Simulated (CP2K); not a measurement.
**C2HAlF2 (SMILES C#[C][Al]([F])[F]) at PM3**

Aim: the vertical singlet–triplet gap of C2HAlF2 at PM3, from 2 runs. 

The results are computed with CP2K 2026.2.

4 further runs of the same task are left out: 1 that didn't finish, 3 set aside as unsound or not needed.

## (1) The system as given

C2HAlF2 has 6 atoms, charge 0, and is taken as a singlet. SMILES: `C#[C][Al]([F])[F]`. The coordinates come from a PBE0-D4/def2-TZVP relaxation.

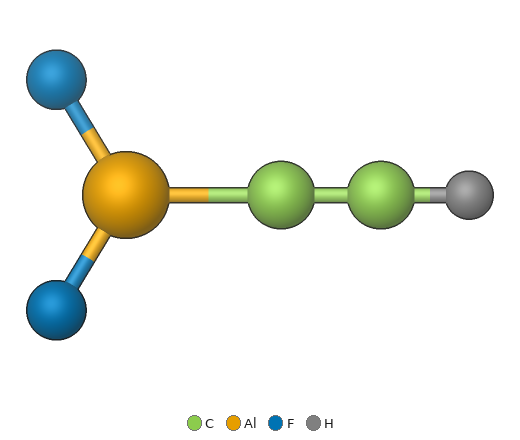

Viewed from a chosen angle; carbon green, aluminium amber, fluorine blue, hydrogen grey.

## (2) Energy and gradient at PM3

Input file gas.inp:

```
&GLOBAL
   PROJECT_NAME gas
   RUN_TYPE ENERGY_FORCE
   PRINT_LEVEL MEDIUM
&END GLOBAL

&FORCE_EVAL
   METHOD QUICKSTEP
   &DFT
      &QS
         METHOD PM3
         EPS_DEFAULT 1.0E-10
         &SE
            &COULOMB
               CUTOFF [angstrom] 50
               RC_RANGE [angstrom] 0
            &END COULOMB
            &EXCHANGE
               CUTOFF [angstrom] 50
               RC_RANGE [angstrom] 0
            &END EXCHANGE
         &END SE
      &END QS
      # cluster boundary conditions
      &POISSON
         PERIODIC NONE
         POISSON_SOLVER ANALYTIC
      &END POISSON
      # SCF settings
      &SCF
         SCF_GUESS ATOMIC
         EPS_SCF 1.0E-06
         MAX_SCF 30
         &OT
            MINIMIZER DIIS
            PRECONDITIONER FULL_ALL
         &END OT
         &OUTER_SCF
            EPS_SCF 1.0E-06
            MAX_SCF 5
         &END OUTER_SCF
      &END SCF
      &PRINT
         &MOMENTS
            PERIODIC F
            REFERENCE COM
            MAX_MOMENT 1
         &END MOMENTS
         &MO_CUBES
            NLUMO 1
            NHOMO -1
            WRITE_CUBE F
         &END MO_CUBES
         &HIRSHFELD OFF
         &END HIRSHFELD
      &END PRINT
   &END DFT
   # structure
   &SUBSYS
      &CELL
         ABC 19.2 19.1 20
         PERIODIC NONE
      &END CELL
      &COORD
         C      8.575500    10.724350    11.214250
         C      9.240700    10.275350    10.311250
         Al    10.273600     9.578150     8.908150
         F     10.262900     7.979150     8.567450
         F     11.212000    10.550750     7.988250
         H      7.988000    11.120850    12.011750
      &END COORD
   &END SUBSYS
   # extra output
   &PRINT
      &FORCES ON
      &END FORCES
   &END PRINT
&END FORCE_EVAL
```

The run is started by

```sh
OMP_NUM_THREADS=1 cp2k.psmp -i gas.inp > gas.out 2>&1
```

The program printed:

```text
CP2K| version string:                                       CP2K version 2026.2
[...]
 GLOBAL| Method name                                                        CP2K
[...]
 GLOBAL| Run type                                                   ENERGY_FORCE
[...]
                             - Atoms:                                          6
[...]
                             - Spherical basis functions:                     21
[...]
 Number of electrons:                                                         26
[...]
     1 OT DIIS     0.15E+00    0.0     0.46238009       -39.0838843722 -3.91E+01
[...]
     6 OT DIIS     0.15E+00    0.0     0.00000075       -43.5619712047 -8.08E-10
  *** SCF run converged in     6 steps ***
  Core-core repulsion energy [eV]:                           1268.31363340540383
  Core Hamiltonian energy [eV]:                             -2022.55356013177129
  Two-electron integral energy [eV]:                         -862.28318654659313
  Electronic energy [eV]:                                   -2453.69515340506769
  Total energy [eV]:                                        -1185.38151999966408
  Atomic reference energy [eV]:                              1179.59790285399436
  Heat of formation [kcal/mol]:                              -133.37339039625672
[...]
 SE_DIPOLE| Moment [Debye]          0.52019139      -0.35159320      -0.70653534
 SE_DIPOLE| Derivative [a.u.]       0.00000000       0.00000000       0.00000000
 *** WARNING in qs_scf_post_se.F:140 :: Printing of MO cube files not ***
 *** implemented for Semi-Empirical method.                           ***
 ENERGY| Total FORCE_EVAL ( QS ) energy [hartree]            -43.561971204741724
 FORCES| Atomic forces [hartree/bohr]
 FORCES|   Atom     x               y               z               |f|
 FORCES|      1  1.20892494E-02 -8.16419677E-03 -1.64065265E-02   2.19540012E-02
 FORCES|      2  6.97294275E-04 -4.66986334E-04 -9.69868573E-04   1.28255237E-03
 FORCES|      3 -2.24645890E-02  1.51076940E-02  3.05076231E-02   4.07874398E-02
 FORCES|      4  2.22139212E-03 -8.93047695E-03 -4.65996520E-03   1.03151964E-02
 FORCES|      5  6.64369889E-03  3.00059556E-03 -7.37021232E-03   1.03664043E-02
 FORCES|      6  8.12954380E-04 -5.46629473E-04 -1.10105056E-03   1.47377439E-03
 FORCES| Sum    -1.14491749E-16 -1.38777878E-16  6.38378239E-16
 FORCES| Total atomic force                                       6.63245382E-16
[...]
```

Wall time 0.8 s (1 thread of Arm Neoverse N1, shared host); peak memory 0.14 GiB.

## (3) The triplet

Input file gas.inp:

```
&FORCE_EVAL
 METHOD QS
 &DFT
  MULTIPLICITY 3
  UKS T
  &QS
   METHOD PM3
   EPS_DEFAULT 1.0E-10
   &SE
    &COULOMB
     CUTOFF [angstrom] 50
     RC_RANGE [angstrom] 0
    &END
    &EXCHANGE
     CUTOFF [angstrom] 50
     RC_RANGE [angstrom] 0
    &END
   &END
  &END
  &POISSON
   PERIODIC NONE
   POISSON_SOLVER ANALYTIC
  &END
  &SCF
   SCF_GUESS ATOMIC
   EPS_SCF 1.0E-06
   MAX_SCF 80
   ADDED_MOS 2
   &DIAGONALIZATION
    ALGORITHM STANDARD
   &END
   &MIXING
    METHOD DIRECT_P_MIXING
    ALPHA 0.4
   &END
  &END
  &PRINT
   &MOMENTS
    PERIODIC F
    REFERENCE COM
    MAX_MOMENT 1
   &END
   &MO ON
    ENERGIES T
    OCCUPATION_NUMBERS T
    NDIGITS 6
    &EACH
     QS_SCF 0
    &END
    ADD_LAST NUMERIC
   &END
   &HIRSHFELD OFF
   &END
  &END
 &END
 &SUBSYS
  &CELL
   ABC 19.2 19.1 20
   PERIODIC NONE
  &END
  &COORD
   C      8.575500    10.724350    11.214250
   C      9.240700    10.275350    10.311250
   Al    10.273600     9.578150     8.908150
   F     10.262900     7.979150     8.567450
   F     11.212000    10.550750     7.988250
   H      7.988000    11.120850    12.011750
  &END
 &END
 &PRINT
  &FORCES ON
  &END
 &END
&END

&GLOBAL
 PROJECT_NAME gas
 RUN_TYPE ENERGY_FORCE
 PRINT_LEVEL MEDIUM
&END
```

The run is started by

```sh
OMP_NUM_THREADS=1 cp2k.psmp gas.inp > gas.out
```

The program printed:

```text
CP2K| version string:                                       CP2K version 2026.2
[...]
 GLOBAL| Method name                                                        CP2K
[...]
 GLOBAL| Run type                                                   ENERGY_FORCE
[...]
                             - Atoms:                                          6
[...]
                             - Spherical basis functions:                     21
[...]
 Number of electrons:                                                         14
[...]
     1 P_Mix/Diag. 0.40E+00    0.0     0.42512306       -39.2128782007 -3.92E+01
[...]
    20 DIIS/Diag.  0.38E-06    0.0     0.00000042       -43.4323359534 -2.86E-11
  *** SCF run converged in    20 steps ***
  Core-core repulsion energy [eV]:                           1268.31363340540383
  Core Hamiltonian energy [eV]:                             -2016.47551326367989
  Two-electron integral energy [eV]:                         -867.38417111434296
  Electronic energy [eV]:                                   -2450.16759882085125
  Total energy [eV]:                                        -1181.85396541544765
  Atomic reference energy [eV]:                              1179.59790285399436
  Heat of formation [kcal/mol]:                               -52.02604273216349
[...]
 SE_DIPOLE| Moment [Debye]          4.87352960      -3.29005478      -6.61964521
 SE_DIPOLE| Derivative [a.u.]       0.00000000       0.00000000       0.00000000
 ENERGY| Total FORCE_EVAL ( QS ) energy [hartree]            -43.432335953423674
 FORCES| Atomic forces [hartree/bohr]
 FORCES|   Atom     x               y               z               |f|
 FORCES|      1 -7.70346832E-02  5.19931709E-02  1.04579412E-01   1.39908848E-01
 FORCES|      2  7.77780959E-02 -5.24962399E-02 -1.05594394E-01   1.41263808E-01
 FORCES|      3 -1.16754077E-02  7.82757382E-03  1.58580011E-02   2.11910891E-02
 FORCES|      4 -4.41786975E-04 -2.41491165E-02 -4.80598392E-03   2.46266621E-02
 FORCES|      5  1.40358173E-02  1.50256949E-02 -1.36527244E-02   2.46814213E-02
 FORCES|      6 -2.66203529E-03  1.79891673E-03  3.61568841E-03   4.83691388E-03
 FORCES| Sum     1.94289029E-16 -8.32667268E-17  5.55111512E-17
 FORCES| Total atomic force                                       2.18547621E-16
[...]
```

It took 0.44 s on 1 thread of Arm Neoverse N1, shared host; peak memory 0.14 GiB.

## (4) Summary of results

Level: PM3.

| quantity | value |
| --- | --- |
| singlet: total energy | -43.56197 Eh |
| singlet: dipole moment | 0.95 D |
| singlet: heat of formation at this unrelaxed shape | -133.4 kcal/mol |
| singlet: largest force on an atom | 2.097 eV/Å |
| triplet: total energy | -43.43234 Eh |
| triplet: dipole moment | 8.85 D |
| triplet: HOMO energy (highest over α and β) | -7.71 eV |
| triplet: LUMO energy (lowest over α and β) | -5.85 eV |
| triplet: heat of formation at this unrelaxed shape | -52.0 kcal/mol |
| triplet: largest force on an atom | 7.264 eV/Å |
| vertical energy of the triplet above the singlet | 3.528 eV |

In words: At this shape the triplet lies 3.53 eV (340 kJ/mol) above the singlet. The largest force (singlet) is 2.10 eV/Å: the shape isn't a stationary point for this species at this level.
